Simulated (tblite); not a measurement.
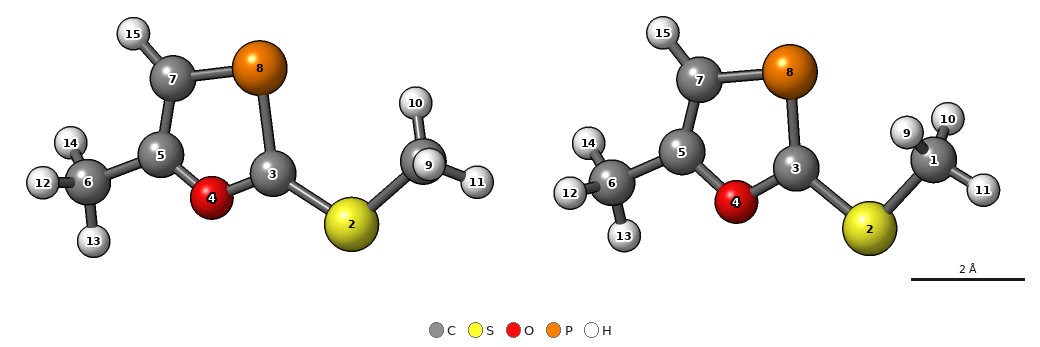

Two geometries of C₅H₇OPS, drawn at one scale. One is the start of a relaxation, the other its converged end. The picture is a ball-and-stick view, seen at a tilt.

Level of theory: GFN2-xTB geometry optimisation, gas phase in tblite. 

### Which geometry has the lower energy?

The right one is the relaxed one. The atom that moves furthest after the best rigid fit is H9 (1.03 Å). Largest moves by element: H 1.03 Å, P 0.26 Å, S 0.24 Å, C 0.23 Å, O 0.13 Å. Near-neighbour distances that change, for instance: C3–P8 1.894 → 1.728 Å, O4–C5 1.250 → 1.348 Å, C3–O4 1.285 → 1.340 Å, C7–P8 1.716 → 1.767 Å. Bond angles that change, for instance: S2–C3–O4 129.6° → 114.9°, O4–C3–P8 102.6° → 115.7°, C1–S2–C3 111.1° → 98.6°. Groups turn about C1–S2 by about 45°. Over 75 geometry steps the energy falls by 28.0 kcal/mol. The run took 0.55 s on 1 thread of Arm Neoverse V1 (shared host).
